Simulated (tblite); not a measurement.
Geometry relaxation of C₄H₆F₂ (charge −1) (part 1 of 2)

C₄H₆F₂, charge −1, multiplicity 2, computed with GFN2-xTB geometry optimisation, gas phase (tblite 0.8.0).

It belongs to a series of runs on one base structure; here: electron added.

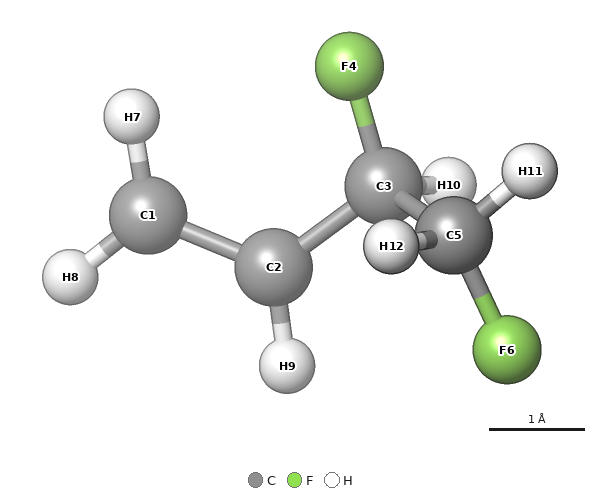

Fig. 1: The input geometry (ball-and-stick view, seen at a tilt; atoms are numbered from 1 in the order of the input).

Input file:
```
{"job": {"kind": "relax", "xc": "GFN2-xTB", "basis": "xTB"}, "charge": -1, "multiplicity": 2}
C      1.971000     0.331800     0.645700
C      0.781100     0.499100    -0.167800
C     -0.252800    -0.575600    -0.268900
F      0.019600    -1.619800     0.537700
C     -1.649300    -0.054900     0.092200
F     -2.055200     0.870700    -0.832800
H      2.123500    -0.572800     1.209900
H      2.707600     1.130900     0.689500
H      0.673800     1.402200    -0.735400
H     -0.269300    -0.948200    -1.296600
H     -2.379300    -0.871700     0.081800
H     -1.669600     0.407700     1.077900
```

The first line tells a small driver script what to run in tblite; the rest is the geometry in Å.

Launch command:
```bash
OMP_NUM_THREADS=1 python <driver script> task.json out
```

What the program printed:
```
step      E/eV     max force
  0    -575.19869    2.666
  1    -575.30885    0.950
  2    -575.34455    0.456
  3    -575.35808    0.308
  4    -575.36635    0.294
  5    -575.37346    0.262
  6    -575.37854    0.266
  7    -575.38250    0.177
  8    -575.38502    0.129
  9    -575.38730    0.142
 10    -575.39054    0.206
 11    -575.39752    0.352
 12    -575.40954    0.591
 13    -575.42540    0.566
 14    -575.46767    0.481
 15    -575.48404    0.530
 16    -575.49491    0.344
 17    -575.49924    0.176
 18    -575.50291    0.172
 19    -575.50512    0.174
 20    -575.50981    0.213
 21    -575.51206    0.128
 22    -575.51343    0.105
 23    -575.51432    0.097
 24    -575.51537    0.132
 25    -575.51608    0.093
 26    -575.51651    0.057
 27    -575.51686    0.057
 28    -575.51743    0.093
 29    -575.51830    0.136
 30    -575.51950    0.135
 31    -575.52087    0.140
 32    -575.52238    0.143
 33    -575.52408    0.134
 34    -575.52591    0.164
 35    -575.52764    0.127
 36    -575.52919    0.121
 37    -575.53078    0.119
 38    -575.53274    0.140
 39    -575.53503    0.161
 40    -575.53744    0.127
 41    -575.54030    0.199
 42    -575.54427    0.245
 43    -575.54885    0.222
 44    -575.55227    0.164
 45    -575.55484    0.242
 46    -575.55837    0.204
 47    -575.56328    0.168
 48    -575.57191    0.287
 49    -575.58059    0.494
 50    -575.59314    0.243
 51    -575.60826    0.433
 52    -575.63006    0.718
 53    -575.68104    1.666
 54    -575.77198    2.641
 55    -575.87303    3.092
 56    -576.09046    2.767
 57    -576.18135    5.526
 58    -576.68288    2.632
 59    -576.94453    1.534
 60    -577.06109    0.822
 61    -577.13733    0.743
 62    -577.18358    0.520
 63    -577.20987    0.388
 64    -577.23067    0.396
 65    -577.25058    0.405
 66    -577.26453    0.353
 67    -577.27689    0.249
 68    -577.28436    0.196
 69    -577.29057    0.208
 70    -577.29769    0.281
 71    -577.30630    0.308
 72    -577.31474    0.318
 73    -577.32156    0.281
 74    -577.32677    0.231
 75    -577.33132    0.177
 76    -577.33534    0.168
 77    -577.33958    0.162
 78    -577.34303    0.158
 79    -577.34621    0.173
 80    -577.35014    0.211
 81    -577.35600    0.239
 82    -577.36331    0.227
 83    -577.37024    0.206
 84    -577.37489    0.122
 85    -577.37753    0.111
 86    -577.37942    0.110
 87    -577.38097    0.110
 88    -577.38231    0.112
 89    -577.38385    0.140
 90    -577.38600    0.178
 91    -577.38842    0.130
 92    -577.39063    0.129
 93    -577.39266    0.125
 94    -577.39521    0.121
 95    -577.39843    0.122
 96    -577.40119    0.128
 97    -577.40310    0.129
 98    -577.40441    0.123
 99    -577.40529    0.083
100    -577.40603    0.086
101    -577.40652    0.066
102    -577.40700    0.046
103    -577.40721    0.050
104    -577.40747    0.043
105    -577.40763    0.034
106    -577.40781    0.035
107    -577.40798    0.028
108    -577.40812    0.025
109    -577.40820    0.019
110    -577.40824    0.019
111    -577.40827    0.017
112    -577.40830    0.012
113    -577.40832    0.008
```

Trajectory as extended XYZ (Å, eV, eV/Å), 39 of the 114 frames kept, from step=0 to step=113:
```
12
Properties=species:S:1:pos:R:3:forces:R:3 step=0 energy=-575.19869
C     1.9710    0.3318    0.6457   -0.1470   0.2470  -0.1890
C     0.7811    0.4991   -0.1678    0.5100  -0.3840   0.7580
C    -0.2528   -0.5756   -0.2689    1.3730   2.2250  -0.5220
F     0.0196   -1.6198    0.5377   -0.0340  -1.2320   0.7370
C    -1.6493   -0.0549    0.0922   -0.4120  -0.3390   0.0820
F    -2.0552    0.8707   -0.8328   -0.2460   0.1210  -0.0610
H     2.1235   -0.5728    1.2099    0.1280   0.0910   0.0360
H     2.7076    1.1309    0.6895   -0.1320  -0.2520   0.0660
H     0.6738    1.4022   -0.7354   -0.2850   0.0330  -0.2590
H    -0.2693   -0.9482   -1.2966   -0.5570  -0.6050  -0.6180
H    -2.3793   -0.8717    0.0818   -0.3470  -0.1390  -0.1100
H    -1.6696    0.4077    1.0779    0.1490   0.2330   0.0810
12
Properties=species:S:1:pos:R:3:forces:R:3 step=3 energy=-575.35808
C     1.9785    0.3365    0.6491    0.2710   0.0290   0.1430
C     0.8030    0.5067   -0.1440   -0.0990   0.0340   0.0420
C    -0.1987   -0.5275   -0.2794   -0.0090  -0.2840  -0.0300
F     0.0117   -1.6473    0.5484   -0.0460   0.1460  -0.1940
C    -1.6621   -0.0603    0.0947    0.0300   0.0290  -0.0490
F    -2.0725    0.8745   -0.8327   -0.2270  -0.0170   0.0640
H     2.1308   -0.5657    1.2111    0.1080   0.0020   0.0730
H     2.7063    1.1234    0.6939    0.1970   0.0950   0.1040
H     0.6622    1.3950   -0.7430   -0.0210  -0.0430  -0.0690
H    -0.2988   -0.9736   -1.3182   -0.2060  -0.0610   0.0460
H    -2.3954   -0.8807    0.0745   -0.0050   0.0050  -0.0740
H    -1.6637    0.4183    1.0788    0.0070   0.0650  -0.0580
12
Properties=species:S:1:pos:R:3:forces:R:3 step=6 energy=-575.37854
C     1.9992    0.3422    0.6570   -0.0270   0.0110  -0.0990
C     0.8066    0.5104   -0.1275   -0.0430  -0.1070   0.0170
C    -0.1897   -0.5360   -0.2872   -0.2040   0.1700  -0.0070
F     0.0064   -1.6455    0.5333    0.0430  -0.1300   0.0220
C    -1.6641   -0.0590    0.0903   -0.0180   0.0100  -0.0290
F    -2.1034    0.8738   -0.8262   -0.0980  -0.0050  -0.0060
H     2.1471   -0.5627    1.2209    0.1010   0.0820   0.0420
H     2.7292    1.1321    0.7082    0.0530  -0.0010   0.0770
H     0.6582    1.3851   -0.7516    0.0860  -0.0970   0.0150
H    -0.3286   -0.9869   -1.3206    0.0240   0.0560  -0.0050
H    -2.3986   -0.8818    0.0651    0.0850   0.0280   0.0220
H    -1.6611    0.4275    1.0713   -0.0030  -0.0170  -0.0470
12
Properties=species:S:1:pos:R:3:forces:R:3 step=9 energy=-575.38730
C     2.0102    0.3436    0.6503    0.0610  -0.0900  -0.0910
C     0.8032    0.5041   -0.1180    0.0120   0.0530   0.0540
C    -0.2049   -0.5310   -0.2883    0.1030  -0.0510   0.0360
F     0.0050   -1.6537    0.5243   -0.1020   0.0130  -0.0300
C    -1.6672   -0.0552    0.0851   -0.0390   0.0260   0.0130
F    -2.1299    0.8729   -0.8245   -0.0250  -0.0030  -0.0360
H     2.1666   -0.5507    1.2307    0.0300   0.0530   0.0380
H     2.7429    1.1355    0.7231   -0.1290  -0.0200  -0.0080
H     0.6671    1.3699   -0.7548    0.0640  -0.0110  -0.0270
H    -0.3398   -0.9850   -1.3223    0.0450   0.0800  -0.0310
H    -2.3912   -0.8817    0.0638    0.0000  -0.0690   0.0470
H    -1.6606    0.4307    1.0636   -0.0190   0.0190   0.0370
12
Properties=species:S:1:pos:R:3:forces:R:3 step=12 energy=-575.40954
C     2.0792    0.2960    0.5606    0.4360  -0.3530  -0.1230
C     0.7905    0.4993   -0.0531    0.1410   0.3770   0.2910
C    -0.2261   -0.5129   -0.2780   -0.0080  -0.4260  -0.4090
F    -0.0493   -1.6910    0.4865   -0.2250   0.4020  -0.1110
C    -1.6977   -0.0328    0.0734    0.2220  -0.2760   0.1030
F    -2.2347    0.8650   -0.8379    0.2300  -0.2910   0.2050
H     2.2516   -0.4792    1.2905   -0.3830  -0.3690   0.1200
H     2.7205    1.1412    0.7741   -0.1590   0.4500  -0.1770
H     0.7409    1.3051   -0.7790   -0.0770   0.0880  -0.0930
H    -0.3447   -0.9277   -1.3454    0.0830   0.1280   0.2080
H    -2.3573   -0.9130    0.0886   -0.1040   0.1350  -0.0040
H    -1.6716    0.4492    1.0527   -0.1560   0.1350  -0.0110
12
Properties=species:S:1:pos:R:3:forces:R:3 step=15 energy=-575.48404
C     2.1239    0.2348    0.4938   -0.0710   0.2460   0.0310
C     0.7922    0.5275   -0.0156    0.0370  -0.1450   0.1000
C    -0.2241   -0.5174   -0.2869   -0.2120   0.4310   0.2250
F    -0.0908   -1.6753    0.4836    0.1540  -0.1250  -0.0090
C    -1.6849   -0.0485    0.0866    0.1940  -0.0330  -0.0290
F    -2.2080    0.8362   -0.8374    0.0370  -0.1400   0.0740
H     2.2210   -0.4859    1.3113   -0.2440  -0.0920  -0.0910
H     2.6486    1.1635    0.7539    0.1770  -0.0280  -0.0600
H     0.7685    1.3046   -0.7885   -0.0750  -0.0800   0.0550
H    -0.2961   -0.8767   -1.3426   -0.0350  -0.1180  -0.0930
H    -2.3567   -0.9205    0.1136   -0.0220   0.0930  -0.0550
H    -1.6924    0.4569    1.0612    0.0590  -0.0090  -0.1460
12
Properties=species:S:1:pos:R:3:forces:R:3 step=18 energy=-575.50291
C     2.1158    0.2497    0.5058   -0.0160   0.0090  -0.0350
C     0.7901    0.5282   -0.0179   -0.0160   0.0780   0.0900
C    -0.2274   -0.5087   -0.2807    0.0450  -0.0880  -0.0110
F    -0.0724   -1.6742    0.4870    0.0640  -0.0060  -0.0120
C    -1.6745   -0.0524    0.0865   -0.0360   0.0140   0.0070
F    -2.1949    0.8331   -0.8326    0.0060   0.0040  -0.0690
H     2.1961   -0.5003    1.2999   -0.1280   0.0740  -0.0870
H     2.6694    1.1657    0.7502    0.0380  -0.1080   0.0070
H     0.7509    1.3094   -0.7829   -0.0380  -0.0140   0.0240
H    -0.3043   -0.8953   -1.3417    0.0040   0.0300   0.0730
H    -2.3625   -0.9108    0.1041    0.0260  -0.0150  -0.0010
H    -1.6853    0.4549    1.0555    0.0500   0.0220   0.0140
12
Properties=species:S:1:pos:R:3:forces:R:3 step=21 energy=-575.51206
C     2.1085    0.2499    0.4906   -0.0280  -0.0270   0.0060
C     0.7780    0.5452   -0.0027   -0.0590   0.0570   0.0030
C    -0.2236   -0.5092   -0.2711    0.0330  -0.1020  -0.0370
F    -0.0497   -1.6759    0.4924   -0.0040   0.0510  -0.0120
C    -1.6689   -0.0549    0.0889    0.0250  -0.0050  -0.0220
F    -2.1723    0.8279   -0.8428   -0.0170   0.0080  -0.0180
H     2.1463   -0.5024    1.2807    0.0630  -0.0050   0.0360
H     2.6796    1.1519    0.7452    0.0300  -0.0980   0.0130
H     0.7349    1.3147   -0.7750   -0.0680   0.0930  -0.0550
H    -0.2959   -0.8964   -1.3315    0.0320   0.0290   0.0600
H    -2.3619   -0.9076    0.1026    0.0030  -0.0410   0.0230
H    -1.6738    0.4559    1.0557   -0.0100   0.0400   0.0040
12
Properties=species:S:1:pos:R:3:forces:R:3 step=24 energy=-575.51537
C     2.0987    0.2485    0.4879   -0.0080  -0.0230  -0.0090
C     0.7680    0.5572    0.0000    0.0140   0.0180   0.0070
C    -0.2204   -0.5137   -0.2696   -0.0420   0.1230   0.0230
F    -0.0393   -1.6729    0.4957   -0.0020  -0.0010   0.0240
C    -1.6655   -0.0566    0.0878   -0.0140  -0.0140   0.0050
F    -2.1642    0.8269   -0.8478   -0.0100  -0.0430   0.0160
H     2.1357   -0.5049    1.2766    0.0290  -0.0310   0.0210
H     2.6889    1.1349    0.7445    0.0290  -0.0120  -0.0080
H     0.7192    1.3273   -0.7764   -0.0350   0.0010   0.0160
H    -0.2889   -0.8971   -1.3241    0.0360  -0.0280  -0.0590
H    -2.3610   -0.9095    0.1040    0.0140   0.0080   0.0150
H    -1.6701    0.4592    1.0543   -0.0110   0.0020  -0.0520
12
Properties=species:S:1:pos:R:3:forces:R:3 step=27 energy=-575.51686
C     2.0964    0.2444    0.4854    0.0100   0.0110   0.0230
C     0.7647    0.5651    0.0042    0.0170  -0.0220   0.0180
C    -0.2221   -0.5074   -0.2684    0.0160  -0.0260  -0.0150
F    -0.0373   -1.6692    0.4977   -0.0110   0.0460   0.0050
C    -1.6655   -0.0582    0.0869   -0.0120   0.0120  -0.0130
F    -2.1656    0.8215   -0.8494   -0.0440  -0.0130  -0.0340
H     2.1363   -0.5080    1.2779   -0.0150  -0.0080  -0.0400
H     2.6958    1.1250    0.7436    0.0150  -0.0060  -0.0350
H     0.7097    1.3327   -0.7758    0.0130  -0.0050   0.0550
H    -0.2817   -0.8978   -1.3251    0.0200   0.0180   0.0150
H    -2.3588   -0.9114    0.1072    0.0030  -0.0180   0.0110
H    -1.6706    0.4626    1.0488   -0.0120   0.0100   0.0100
12
Properties=species:S:1:pos:R:3:forces:R:3 step=30 energy=-575.51950
C     2.0981    0.2366    0.4812   -0.0040   0.0160  -0.0090
C     0.7631    0.5726    0.0202   -0.0410  -0.0060  -0.0070
C    -0.2239   -0.4953   -0.2678    0.0620  -0.1200   0.0080
F    -0.0391   -1.6525    0.5038   -0.0210  -0.0400   0.0210
C    -1.6707   -0.0576    0.0815    0.0310   0.0090  -0.0320
F    -2.1850    0.8047   -0.8625   -0.0590  -0.0020  -0.0400
H     2.1354   -0.5157    1.2717    0.0070  -0.0440  -0.0080
H     2.7123    1.1076    0.7326    0.0210   0.0220  -0.0310
H     0.6999    1.3390   -0.7576    0.0570   0.1000   0.0240
H    -0.2611   -0.8920   -1.3265   -0.0360   0.0490   0.0800
H    -2.3517   -0.9201    0.1177    0.0050  -0.0070  -0.0100
H    -1.6761    0.4720    1.0387   -0.0210   0.0250   0.0030
12
Properties=species:S:1:pos:R:3:forces:R:3 step=33 energy=-575.52408
C     2.0983    0.2270    0.4755   -0.0070  -0.0110  -0.0240
C     0.7576    0.5847    0.0456    0.0340   0.0480   0.0030
C    -0.2210   -0.4863   -0.2634   -0.0530   0.0950   0.0730
F    -0.0444   -1.6331    0.5197   -0.0170  -0.1320   0.0140
C    -1.6773   -0.0555    0.0678   -0.0030  -0.0270   0.0240
F    -2.2271    0.7731   -0.8906    0.0490  -0.0690   0.0230
H     2.1367   -0.5354    1.2568    0.0450  -0.0070  -0.0170
H     2.7450    1.0795    0.7076   -0.0270   0.0070  -0.0090
H     0.6916    1.3658   -0.7188    0.0420   0.0820   0.0300
H    -0.2316   -0.8776   -1.3186   -0.0640  -0.0450   0.0020
H    -2.3373   -0.9344    0.1333    0.0210   0.0380  -0.0360
H    -1.6893    0.4915    1.0180   -0.0210   0.0220  -0.0850
12
Properties=species:S:1:pos:R:3:forces:R:3 step=36 energy=-575.52919
C     2.1015    0.2165    0.4666    0.0000   0.0070  -0.0150
C     0.7568    0.5999    0.0708    0.0190  -0.0250   0.0300
C    -0.2220   -0.4726   -0.2510   -0.0320   0.0330  -0.0190
F    -0.0561   -1.6303    0.5334    0.0050   0.0690  -0.0680
C    -1.6828   -0.0562    0.0577   -0.0230   0.0030   0.0330
F    -2.2617    0.7336   -0.9162    0.1090  -0.0320  -0.0430
H     2.1467   -0.5553    1.2401    0.0590   0.0410  -0.0490
H     2.7689    1.0578    0.6816   -0.0280  -0.0270   0.0180
H     0.6951    1.4027   -0.6758   -0.0240  -0.0430   0.0710
H    -0.2158   -0.8673   -1.3066   -0.0400  -0.0470   0.0230
H    -2.3220   -0.9450    0.1430   -0.0120  -0.0320   0.0050
H    -1.7074    0.5153    0.9897   -0.0350   0.0520   0.0130
12
Properties=species:S:1:pos:R:3:forces:R:3 step=39 energy=-575.53503
C     2.1039    0.2032    0.4495    0.0340   0.0080  -0.0380
C     0.7543    0.6166    0.1102   -0.0800  -0.0680   0.0170
C    -0.2279   -0.4472   -0.2368    0.0670  -0.1420  -0.0370
F    -0.0659   -1.6121    0.5430    0.0550   0.0340   0.0370
C    -1.6934   -0.0566    0.0502    0.0160   0.0450  -0.0350
F    -2.2820    0.6743   -0.9611    0.0390   0.0380  -0.0950
H     2.1653   -0.5786    1.2070    0.0610  -0.0480  -0.0020
H     2.7982    1.0226    0.6488    0.0110   0.0480   0.0230
H     0.6890    1.4466   -0.6036   -0.0770  -0.0220   0.0360
H    -0.1985   -0.8622   -1.2873   -0.0430   0.0600  -0.0030
H    -2.3038   -0.9635    0.1588   -0.0140   0.0310   0.0590
H    -1.7382    0.5563    0.9542   -0.0680   0.0140   0.0380
12
Properties=species:S:1:pos:R:3:forces:R:3 step=42 energy=-575.54427
C     2.1077    0.1965    0.4293    0.0550  -0.0670  -0.0230
C     0.7467    0.6169    0.1508    0.0590   0.0360   0.0210
C    -0.2302   -0.4374   -0.2215   -0.0240   0.0590   0.1170
F    -0.0617   -1.5937    0.5592    0.0350  -0.1890   0.1520
C    -1.7024   -0.0502    0.0417    0.0320  -0.0050  -0.0500
F    -2.2709    0.6132   -1.0288   -0.0280   0.0290   0.0240
H     2.2017   -0.6118    1.1557    0.0550  -0.0430  -0.0270
H     2.8236    0.9987    0.6162   -0.0260   0.0840   0.0280
H     0.6678    1.4913   -0.5040   -0.1460  -0.0260  -0.0050
H    -0.2020   -0.8582   -1.2654    0.0250   0.0360  -0.1370
H    -2.2903   -0.9710    0.1810   -0.0340   0.1460   0.0370
H    -1.7888    0.6049    0.9189   -0.0040  -0.0610  -0.1380
12
Properties=species:S:1:pos:R:3:forces:R:3 step=45 energy=-575.55484
C     2.1276    0.1859    0.4053   -0.1220   0.1410  -0.0100
C     0.7478    0.6088    0.1943    0.2060  -0.0910  -0.0380
C    -0.2299   -0.4355   -0.1969   -0.0260   0.0820   0.0050
F    -0.0550   -1.5989    0.5885   -0.1190  -0.0370  -0.0730
C    -1.7058   -0.0407    0.0258   -0.0690  -0.0120   0.0230
F    -2.2586    0.5637   -1.0949    0.0430  -0.0710   0.1830
H     2.2614   -0.6475    1.1024    0.0030   0.0660  -0.1240
H     2.8381    0.9988    0.5965   -0.0900  -0.0460   0.0220
H     0.6237    1.5197   -0.4065   -0.0590  -0.1060   0.0690
H    -0.2153   -0.8474   -1.2601    0.1710  -0.0140   0.1700
H    -2.2881   -0.9553    0.2090   -0.0680   0.0710  -0.0650
H    -1.8446    0.6479    0.8699    0.1310   0.0170  -0.1610
12
Properties=species:S:1:pos:R:3:forces:R:3 step=48 energy=-575.57191
C     2.1323    0.1841    0.3798   -0.0240   0.0080  -0.0390
C     0.7550    0.6080    0.2222   -0.2280   0.0090   0.0050
C    -0.2322   -0.4211   -0.1725    0.1050  -0.2310  -0.1340
F    -0.0693   -1.6063    0.6027   -0.0970   0.0420   0.0020
C    -1.7092   -0.0419    0.0191    0.0590   0.0710  -0.0350
F    -2.2535    0.5204   -1.1206   -0.0350   0.0390  -0.0740
H     2.2746   -0.6674    1.0488    0.0560  -0.0010  -0.0810
H     2.8402    0.9879    0.5782    0.0710   0.0870   0.0590
H     0.5900    1.5382   -0.3353    0.0010  -0.0550   0.0750
H    -0.1785   -0.8393   -1.2299    0.0860  -0.0270   0.0920
H    -2.2947   -0.9457    0.2190   -0.0520  -0.0420   0.0300
H    -1.8536    0.6824    0.8215    0.0580   0.0990   0.0990
12
Properties=species:S:1:pos:R:3:forces:R:3 step=51 energy=-575.60826
C     2.1482    0.1941    0.2895   -0.1600   0.0740   0.0710
C     0.7504    0.5830    0.3273   -0.1470   0.1090   0.0590
C    -0.2329   -0.4155   -0.1050   -0.0920   0.0640  -0.1350
F    -0.0994   -1.6391    0.6649   -0.2140  -0.0960   0.1990
C    -1.7162   -0.0198   -0.0148    0.1370  -0.0850  -0.0440
F    -2.2064    0.3786   -1.2516   -0.0040   0.0340  -0.0130
H     2.3612   -0.7362    0.8280    0.0590   0.0910  -0.1680
H     2.8628    0.9833    0.5325   -0.0050   0.0350   0.0490
H     0.4654    1.5753   -0.0382    0.1750   0.0050   0.1330
H    -0.1007   -0.8236   -1.1312    0.0640  -0.3070  -0.2980
H    -2.3214   -0.8941    0.2660    0.0690   0.0810   0.0670
H    -1.9098    0.8134    0.6657    0.1170  -0.0050   0.0790
12
Properties=species:S:1:pos:R:3:forces:R:3 step=54 energy=-575.77198
C     2.1330    0.3200    0.1850    0.4450  -1.3430   0.6750
C     0.7215    0.4629    0.4382    0.6780   1.1060  -0.4430
C    -0.2397   -0.4596   -0.0501   -0.6220   2.5250  -0.4590
F    -0.2785   -1.8062    0.7967   -0.3700  -1.4670   1.1130
C    -1.7031    0.0352   -0.0888   -0.0490  -0.3980   0.1630
F    -2.1447    0.2225   -1.4080    0.1720   0.0720   0.1770
H     2.5696   -0.7635    0.3276   -0.7370   1.9150  -0.3480
H     2.8488    1.1043    0.5335   -0.7340  -0.5960  -0.1280
H     0.3291    1.4935    0.5344    0.3260  -0.4640   0.5040
H     0.0681   -0.8998   -0.9656   -0.0600  -1.0080  -0.9040
H    -2.4230   -0.7327    0.3092    0.6140   0.4900  -0.0700
H    -1.8799    1.0227    0.4210    0.3390  -0.8320  -0.2810
```

Cost: the GFN2-xTB geometry optimisation behind this (12 atoms in its input) needed 0.36 s of wall time on one thread of Arm Neoverse V2, with a peak memory of 0.18 GiB. The host was shared with other jobs, which can slow a run.
